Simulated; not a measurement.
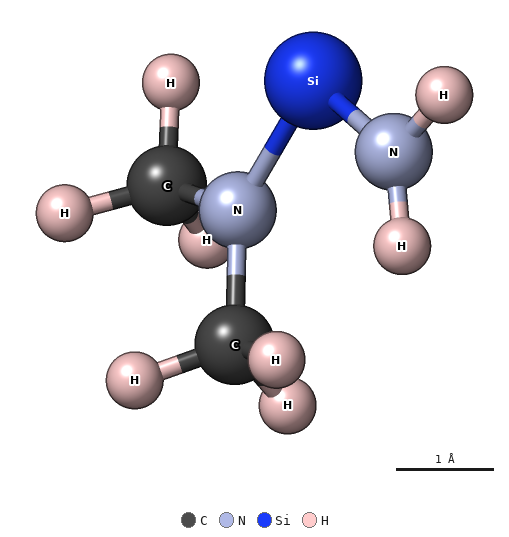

Figure 1. The structure as given in the input (ball-and-stick view, seen at a tilt).

## Single-point calculation of C2H8N2Si

The run: single-point calculation of C2H8N2Si, SMILES CN(C)[Si]N. Method and program: RKS r2SCAN0/aug-cc-pVDZ.

The geometry comes from this level: PBE0-D4/def2-TZVP.

### The input
```yaml
crystal:
  periodic: [false, false, false]
  atoms:
    - {symbol: C, position_ang: [-1.005963, 0.656931, 0.063104]}
    - {symbol: N, position_ang: [0.041112, -0.311107, 0.263164]}
    - {symbol: C, position_ang: [-0.176425, -1.122509, 1.439527]}
    - {symbol: Si, position_ang: [1.471911, -0.606364, -0.654103]}
    - {symbol: N, position_ang: [1.407577, 0.614803, -1.860789]}
    - {symbol: H, position_ang: [-1.009638, 1.420775, 0.852229]}
    - {symbol: H, position_ang: [-0.905999, 1.162998, -0.897103]}
    - {symbol: H, position_ang: [-1.990306, 0.171221, 0.072650]}
    - {symbol: H, position_ang: [0.634991, -1.846713, 1.548738]}
    - {symbol: H, position_ang: [-0.209619, -0.510531, 2.350500]}
    - {symbol: H, position_ang: [-1.122643, -1.675319, 1.374038]}
    - {symbol: H, position_ang: [0.751215, 1.370727, -1.979527]}
    - {symbol: H, position_ang: [2.134190, 0.640289, -2.557528]}
basis:
  gaussian: {orbitals: aug-cc-pVDZ, fitting: {mean_field: def2-universal-jkfit}, final_grid: {core_spheres: 20, valence_spheres: 16, degree: 47}}
hamiltonian: {xc: {name: r2SCAN0}}
accuracy: high
scf: {lower_state_search: full}
charge: 1
output: {forces: true}
```

Run on 4 threads of Arm Neoverse V1, 23 GiB of memory available, shared host.

Run as:
```bash
dft run in.yaml --threads 4 --pin off --events-out ev --progress --plain --max-ram 10444MiB
```

### The program's output
```
Error: YAML parse error: error: line 22 column 1: unknown field `charge`, expected one of crystal, accuracy, basis, kpoints, hamiltonian, magnetization, projection, total_charge, correlation, batch, efield, external_charges, scf, relax, neb, saddle, md, ramp, phonons, dielectric, real_time, elastic, magnetic_configurations, gw, evaluate, workflow, output, checkpoint, execution
  --> <input>:22:1
   |
20 | accuracy: high
21 | scf: {lower_state_search: full}
22 | charge: 1
   | ^ unknown field `charge`, expected one of crystal, accuracy, basis, kpoints, hamiltonian, magnetization, projection, total_charge, correlation, batch, efield, external_charges, scf, relax, neb, saddle, md, ramp, phonons, dielectric, real_time, elastic, magnetic_configurations, gw, evaluate, workflow, output, checkpoint, execution
23 | output: {forces: true}
   |
```

### Outcome

| quantity | value |
| --- | --- |
| outcome | refused by the program |

This input holds a deliberate fault: key. The program refused the input: “YAML parse error: error: line 22 column 1: unknown field `charge`, expected one of crystal, accuracy, basis, kpoints, hamiltonian, magnetization, projection, total_charge, correlation, batch, efield, external_charges, scf, relax, neb, saddle, md, ramp, phonons, dielectric, real_time, elastic, magnetic_configurations, …”

Time and hardware: the run behind this (13 atoms in its input) lasted 0.05 s of wall time on 4 threads of Arm Neoverse V1. The machine was shared, and the program was a development build.
